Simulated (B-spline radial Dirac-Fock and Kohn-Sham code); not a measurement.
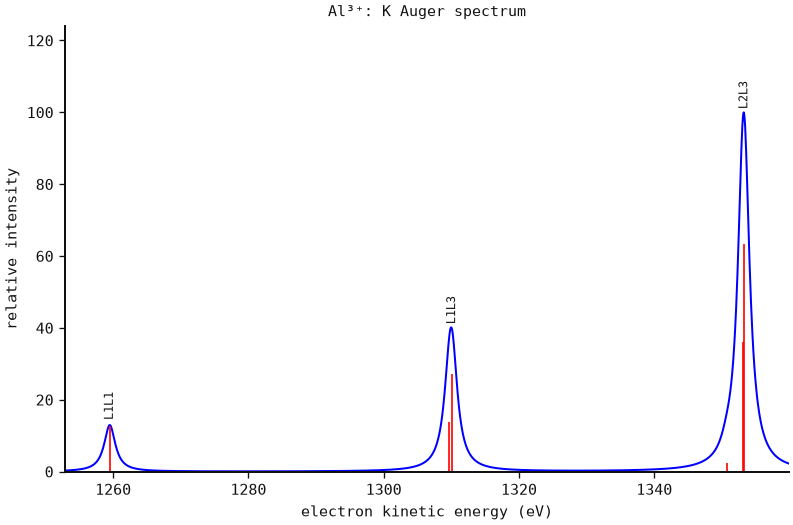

Auger groups that fill a K (1s) hole, broadened by 2.0 eV full width. Kinetic energies count from the vacuum level; very weak lines are left out. System: Al³⁺ ([Ne]), inside a Watson sphere of charge −3 and radius 2.4 Å that stands in for a crystal. Method: independent-particle Coulomb rates on relativistic LDA orbitals, configuration-average energies from Dirac–Fock (computed with a B-spline radial code).

> Which group is strongest?

K-L2L3 at 1.353 keV, 41 % of the non-radiative width.
